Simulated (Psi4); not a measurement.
Run report: C$_{2}$H$_{2}$Cl, property calculation

System: C$_{2}$H$_{2}$Cl, multiplicity 3, SMILES C=[C]Cl.
Method: SVWN5/may-cc-pVTZ, UKS (Psi4 1.11).

The geometry comes from this level: GFN2-xTB.

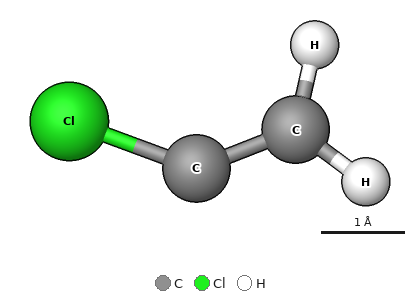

**Figure 1.** The structure (ball-and-stick view, seen at a tilt). Bond lengths as drawn: C–C 1.30 Å, C–Cl 1.65 Å and C–H 1.08 to 1.09 Å.

The input (job.py)
```python
import psi4

psi4.set_memory('1600 MB')
psi4.set_num_threads(1)
psi4.set_output_file('c2h2cl.out', False)

geom = psi4.geometry("""
0 3
C      0.543300    -0.125680     0.133840
C     -0.747860    -0.264860     0.102550
Cl    -2.035240     0.544120    -0.547680
H      1.085600     0.686600    -0.348510
H      1.154190    -0.840180     0.659800
""")

psi4.set_options({
    'basis': 'may-cc-pVTZ',
    'reference': 'uks',
    'scf_type': 'df',
})

e, wfn = psi4.energy('scf', dft_functional={"name": "SVWN5", "x_functionals": {"LDA_X": {}}, "c_functionals": {"LDA_C_VWN": {}}}, return_wfn=True)
psi4.oeprop(wfn, 'NO_OCCUPATIONS', 'DIPOLE', 'WIBERG_LOWDIN_INDICES', 'QUADRUPOLE', title='SCF')
print(f'scf energy: {e:.10f} Eh')
```

Command:
```bash
python job.py
```

What the program printed
```
-----------------------------------------------------------------------
                               Psi4 1.11 release

    h
    h
    h

    -----------------------------------------------------------------------

    Memory:     1.5 GiB
    Threads:    1
                ecpint, einsums, f̶o̶r̶t̶e̶, gauxc, gcp, g̶d̶m̶a̶, geometric, g̶p̶u̶_̶d̶f̶c̶c̶,
                i̶n̶t̶e̶g̶r̶a̶t̶o̶r̶x̶x̶, i̶p̶i̶, libefp, m̶d̶i̶, m̶p̶2̶d̶, m̶r̶c̶c̶, ooo,
                o̶p̶e̶n̶f̶e̶r̶m̶i̶o̶n̶p̶s̶i̶4̶, pcmsolver, p̶s̶i̶4̶f̶o̶c̶k̶c̶i̶, p̶s̶i̶x̶a̶s̶,
                p̶y̶e̶i̶n̶s̶u̶m̶s̶, r̶e̶s̶p̶, s̶i̶m̶i̶n̶t̶, s̶n̶s̶m̶p̶2̶,
                v̶2̶r̶d̶m̶_̶c̶a̶s̶s̶c̶f̶
```

Standard output
```
Traceback (most recent call last):
  [frames left out]
qcelemental.exceptions.ValidationError: Inconsistent or unspecified chg/mult: sys chg: None, frag chg: [0.0], sys mult: None, frag mult: [3]
```

What the run reported

```json
{"quantity": "outcome", "value": "refused by the program"}
{"quantity": "hardware", "value": "1 thread of Intel Xeon (Sapphire Rapids), 64 GiB of memory available, shared host"}
```

What went wrong

Some settings of this run were drawn to be unusual or wrong (multiplicity set to 3 (from 2)). The program refused the input: “qcelemental.exceptions.ValidationError: Inconsistent or unspecified chg/mult: sys chg: None, frag chg: [0.0], sys mult: None, frag mult: [3]”

The Psi4 run behind this (5 atoms in its input) lasted 0.84 s of wall time on one thread of Intel Xeon Platinum 8488C (Sapphire Rapids). The machine was shared, so the time is rough.
